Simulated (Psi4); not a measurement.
# MnCl2 (SMILES [Cl][Mn][Cl]) at 3 levels

Wanted: a comparison of 3 runs (USVWN5/3-21G, U-tau-HCTH/6-31G**, UB3LYP/def2-TZVP) of MnCl2. 

The calculation is run with Psi4 1.11.

7 further runs of the same task are left out: 6 that didn't finish, 1 set aside as unsound or not needed.

## (1) The molecule

MnCl2: 3 atoms, total charge 0, spin state sextet. SMILES: `[Cl][Mn][Cl]`. Geometry: a GFN2-xTB relaxation, a rough one for these elements and not checked as a minimum.

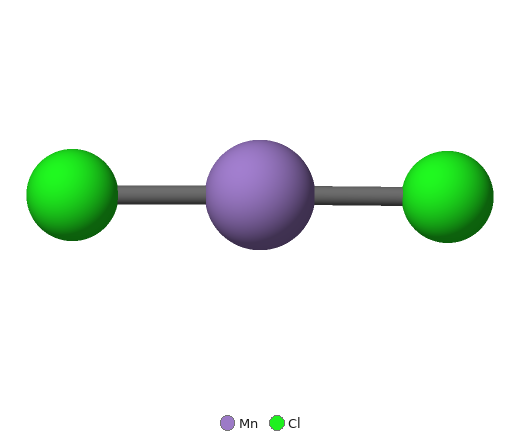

The structure, seen from a chosen angle (manganese light purple, chlorine green).

## (2) Energy and forces at USVWN5/3-21G (run 1)

Contents of job.py:

```python
import psi4

psi4.set_memory(1600000000)
psi4.set_num_threads(1)
psi4.core.set_output_file('psi4.out', False)

m = psi4.geometry("""
0 6
Mn    -0.006010    -0.003470    -0.000290
Cl    -0.011780    -0.016540     1.975390
Cl     0.017790     0.020000    -1.975100
symmetry c1
no_reorient
no_com
""")

psi4.set_options({
    'basis': '3-21G',
    'reference': 'uks',
    'puream': True,
    'e_convergence': 1e-09,
    'd_convergence': 1e-08,
    'scf_type': 'pk',
    'dft_radial_points': 99,
    'dft_spherical_points': 590,
    'maxiter': 200,
})

energy_value, wavefunction = psi4.gradient("scf", dft_functional={"name": "SVWN5", "x_functionals": {"LDA_X": {}}, "c_functionals": {"LDA_C_VWN": {}}}, return_wfn=True)
print('gradient / Eh bohr^-1')
print(energy_value.np.round(6))
print(f'energy = {wavefunction.energy():.10f} Eh')
```

The run is started by

```console
$ python job.py
```

psi4.out:

```text
[...]
  Running in c1 symmetry.
[...]
  Nuclear repulsion =  266.409103819903294
[...]
  Multiplicity = 6
[...]
  Nalpha       = 32
  Nbeta        = 27
[...]
    Number of basis functions: 53
[...]
   @UKS iter   1: -2046.68407357664819    9.16419e+00   8.50631e-02 ADIIS/DIIS
[...]
   @UKS iter  15: -2056.09106012274287   -9.09495e-13   2.43141e-09 DIIS
[...]
   @S^2 Observed:                8.759041083E+00
[...]
  @UKS Final Energy: -2056.09106012274287
   => Energetics <=
    Nuclear Repulsion Energy =            266.4091038199032937
    One-Electron Energy =               -3376.5168620271588225
    Two-Electron Energy =                1157.3661930345485871
    DFT Exchange-Correlation Energy =    -103.3494949500358189
    Empirical Dispersion Energy =           0.0000000000000000
    VV10 Nonlocal Energy =                  0.0000000000000000
    Total Energy =                      -2056.0910601227428742
[...]
  -Total Gradient:
     Atom            X                  Y                   Z
    ------   -----------------  -----------------  -----------------
       1        0.000930320551     0.000538512929    -0.000338213913
       2        0.000194844753     0.000544047654    -0.087545357251
       3       -0.001120012666    -0.001079588121     0.087883751744
[...]
```

The script printed:

```text
gradient / Eh bohr^-1
[[ 0.00093   0.000539 -0.000338]
 [ 0.000195  0.000544 -0.087545]
 [-0.00112  -0.00108   0.087884]]
energy = -2056.0910601227 Eh
```

It took 4.5 s on 1 thread of INTEL XEON PLATINUM 8581C at 2.10GHz (Emerald Rapids), shared host; peak memory 0.27 GiB.

## (3) A single-point energy at U-tau-HCTH/6-31G(d,p) (density fitting, Cartesian functions) (run 2)

Contents of job.json:

```json
{
  "schema_name": "qcschema_input",
  "schema_version": 1,
  "molecule": {
    "schema_name": "qcschema_molecule",
    "schema_version": 2,
    "symbols": ["Mn", "Cl", "Cl"],
    "geometry": [-0.01135725, -0.00655735, -0.00054802, -0.02226097, -0.03125607, 3.73294609, 0.03361823, 0.03779452, -3.73239807],
    "molecular_charge": 0,
    "molecular_multiplicity": 6
  },
  "driver": "energy",
  "model": {
    "method": "t-hcth",
    "basis": "6-31G**"
  },
  "keywords": {
    "reference": "uks",
    "scf_type": "df"
  }
}
```

The run is started by

```console
$ psi4 --qcschema job.json -n 1 --memory 1600MB
```

stdout:

```text
[...]
  Running in cs symmetry.
[...]
  Nuclear repulsion =  266.409103870107003
[...]
  Multiplicity = 6
[...]
  Nalpha       = 32
  Nbeta        = 27
[...]
    Number of basis functions: 77
[...]
   @DF-UKS iter   1: -2061.44120865650439    1.01572e+01   9.02670e-02 DIIS/ADIIS
[...]
   @DF-UKS iter  15: -2072.06460606487190   -9.50922e-09   3.59270e-07 DIIS
[...]
   @S^2 Observed:                8.758825227E+00
[...]
  @DF-UKS Final Energy: -2072.06460606487190
   => Energetics <=
    Nuclear Repulsion Energy =            266.4091038701070033
    One-Electron Energy =               -3390.9102523759584074
    Two-Electron Energy =                1162.1392653871646417
    DFT Exchange-Correlation Energy =    -109.7027229461853608
    Empirical Dispersion Energy =           0.0000000000000000
    VV10 Nonlocal Energy =                  0.0000000000000000
    Total Energy =                      -2072.0646060648718958
[...]
 Multipole Moments:
 ------------------------------------------------------------------------------------
     Multipole            Electronic (a.u.)      Nuclear  (a.u.)        Total (a.u.)
 ------------------------------------------------------------------------------------
 L = 1.  Multiply by 2.5417464519 to convert [e a0] to [Debye]
 Dipole X            :          0.0352133           -0.0188124            0.0164009
 Dipole Y            :         -0.0022636            0.0007863           -0.0014773
 Dipole Z            :          0.0000000            0.0000000            0.0000000
 Magnitude           :                                                    0.0164673
[...]
```

The result, in JSON:

```text
{
 "driver": "energy",
 "model": {
  "method": "t-hcth",
  "basis": "6-31G**"
 },
 "success": true,
 "return_result": -2072.064606064872,
 "properties": {
  "calcinfo_nbasis": 77,
  "calcinfo_nmo": 77,
  "calcinfo_nalpha": 32,
  "calcinfo_nbeta": 27,
  "calcinfo_natom": 3,
  "nuclear_repulsion_energy": 266.409103870107,
  "return_energy": -2072.064606064872,
  "scf_one_electron_energy": -3390.9102523759584,
  "scf_two_electron_energy": 1162.1392653871646,
  "scf_xc_energy": -109.70272294618536,
  "scf_dipole_moment": [0.016400917437031953, -0.0014772910765208785, 0.0],
  "scf_total_energy": -2072.064606064872,
  "scf_iterations": 15
 }
}
```

Wall time 6.6 s (1 thread of INTEL XEON PLATINUM 8581C at 2.10GHz (Emerald Rapids), shared host); peak memory 0.52 GiB.

## (4) A single-point energy at UB3LYP/def2-TZVP (run 3)

Contents of job.dat:

```
memory 1.6 GB

molecule {
  0 6
  Mn    -0.01135725    -0.00655735    -0.00054802
  Cl    -0.02226097    -0.03125607     3.73294609
  Cl     0.03361823     0.03779452    -3.73239807
  units au
  symmetry c1
  no_reorient
  no_com
}

set reference uks
set puream true
set e_convergence 1e-09
set d_convergence 1e-08
set scf_type pk
set dft_radial_points 99
set dft_spherical_points 590
set maxiter 200

result, w = energy('b3lyp/def2-TZVP', return_wfn=True)
```

The run is started by

```console
$ psi4 -i job.dat -o job.out -n 1
```

job.out:

```text
[...]
  Running in c1 symmetry.
[...]
  Nuclear repulsion =  266.409103870107060
[...]
  Multiplicity = 6
[...]
  Nalpha       = 32
  Nbeta        = 27
[...]
    Number of basis functions: 119
[...]
   @UKS iter   1: -2062.94645029213370    8.13517e+00   4.54712e-02 ADIIS/DIIS
[...]
   @UKS iter  16: -2071.59846052029889    4.54747e-13   1.70335e-09 DIIS
[...]
   @S^2 Observed:                8.762288420E+00
[...]
  @UKS Final Energy: -2071.59846052029889
   => Energetics <=
    Nuclear Repulsion Energy =            266.4091038701070602
    One-Electron Energy =               -3389.1917838471335926
    Two-Electron Energy =                1138.8369010025528496
    DFT Exchange-Correlation Energy =     -87.6526815458252173
    Empirical Dispersion Energy =           0.0000000000000000
    VV10 Nonlocal Energy =                  0.0000000000000000
    Total Energy =                      -2071.5984605202988860
[...]
 Multipole Moments:
 ------------------------------------------------------------------------------------
     Multipole            Electronic (a.u.)      Nuclear  (a.u.)        Total (a.u.)
 ------------------------------------------------------------------------------------
 L = 1.  Multiply by 2.5417464519 to convert [e a0] to [Debye]
 Dipole X            :          0.0788137           -0.0908578           -0.0120441
 Dipole Y            :          0.0458372           -0.0527801           -0.0069429
 Dipole Z            :          0.0029274           -0.0043842           -0.0014567
 Magnitude           :                                                    0.0139781
[...]
```

Wall time 17 s (1 thread of INTEL XEON PLATINUM 8581C at 2.10GHz (Emerald Rapids), shared host); peak memory 0.73 GiB.

## (5) Overview of the runs

| run | level | task | integrals | energy (Eh) | dipole moment (D) | HOMO energy (eV) | LUMO energy (eV) | wall time |
| --- | --- | --- | --- | --- | --- | --- | --- | --- |
| 1 | USVWN5/3-21G | gradient | pk | -2056.091060 | 0.04 | -6.10 | -4.87 | 4.5 s |
| 2 | U-tau-HCTH/6-31G** (density fitting, Cartesian functions) | energy | df | -2072.064606 | 0.04 | -6.50 | -5.71 | 6.6 s |
| 3 | UB3LYP/def2-TZVP | energy | pk | -2071.598461 | 0.04 | -7.76 | -3.44 | 17 s |

## (6) Summary of results

| quantity | value |
| --- | --- |
| run 3: total energy | -2071.59846 Eh |
| run 3: dipole moment | 0.04 D |
| run 3: HOMO energy (highest over α and β) | -7.76 eV |
| run 3: LUMO energy (lowest over α and β) | -3.44 eV |
| run 3: ⟨S²⟩ | 8.762 |

Totals of different functionals can't be ranked against each other. All runs together took 29 s, the longest 17 s.
